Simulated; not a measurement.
# How the atoms sit in LiAlF₄

LiAlF₄, orthorhombic, space group Amm2 (No. 38), a = 6.326 Å, b = 5.094 Å and c = 5.168 Å. Cell and atoms were relaxed with PBEsol.

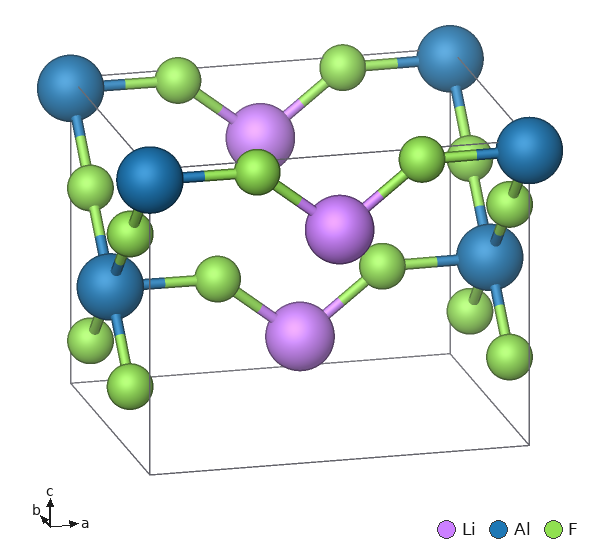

The picture shows more atoms than one cell owns: a corner is shared by eight cells, an edge by four and a face by two. That gives:

| element | place | drawn | share of each | atoms |
| --- | --- | --- | --- | --- |
| Li | on a face | 2 | 1/2 | 1 |
| Li | inside | 1 | 1 | 1 |
| Al | on an edge | 4 | 1/4 | 1 |
| Al | on a face | 2 | 1/2 | 1 |
| F | on a face | 12 | 1/2 | 6 |
| F | inside | 2 | 1 | 2 |

So the cell holds 2 Li, 2 Al and 8 F, which is two formula units of LiAlF₄.

Its volume is 166.56 Å³ and the atoms in it weigh 219.83 u, so the density is 219.83 × 1.6605 / 166.56 = 2.19 g/cm³.

This arrangement was built for the calculation; it isn't taken from a measured crystal.

Run time: 22 s on 8 threads of Arm Neoverse V1, shared host (cell relaxation, PBEsol, LiAlF4, 6 atoms, k-mesh 6×6×4, cutoff 420 eV).
